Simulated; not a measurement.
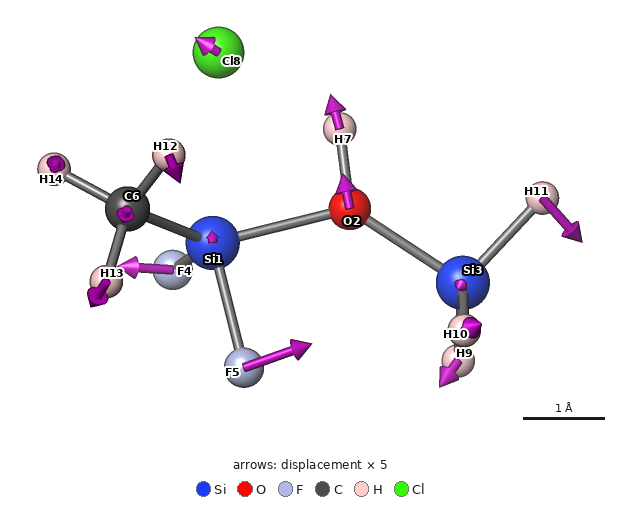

This is a constrained relaxation of CH7ClF2OSi2. The starting structure is drawn; purple arrows show the displacements, magnified 5 times. The two geometries are superimposed by the best rigid fit.

Style: ball-and-stick. Shown at a tilt.

The reaction that was planned forms Si1–Cl8, O2–H7 and breaks Si1–O2, H7–Cl8 (atoms numbered from 1 in input order).

Theory: RKS PBE0-D4/def2-SVP. (held fixed: the distance between atoms 1 (Si) and 8 (Cl), the distance between atoms 2 (O) and 7 (H), the distance between atoms 1 (Si) and 2 (O), the distance between atoms 7 (H) and 8 (Cl), counting from 1; force threshold 0.04 eV/Å; at most 150 steps)

### What happened in the run?

The atom that moves furthest after the best rigid fit is F5 (0.19 Å). Largest moves by element: F 0.19 Å, H 0.16 Å, O 0.09 Å, Cl 0.08 Å, C 0.05 Å, Si 0.03 Å. Some distances before and after: O2–Si3 1.682 → 1.747 Å, Si1–C6 1.884 → 1.843 Å, Si1–F5 1.634 → 1.666 Å, Si3–H11 1.459 → 1.486 Å. Among the angles between lasting bonds that change: F4–Si1–C6 127.6° → 121.3°, O2–Si1–F4 107.8° → 112.9°, Si1–O2–Si3 132.6° → 127.6°. The energy falls by 4.60 kcal/mol in 6 geometry steps. Largest force component left free by the constraints: 0.88 eV/Å at the start, 0.02 eV/Å at the end. The run took of the order of 70 core-seconds on a shared host.

Hardware: 4 threads of AMD EPYC 7R13. The machine was shared with other jobs. The program was a development build.
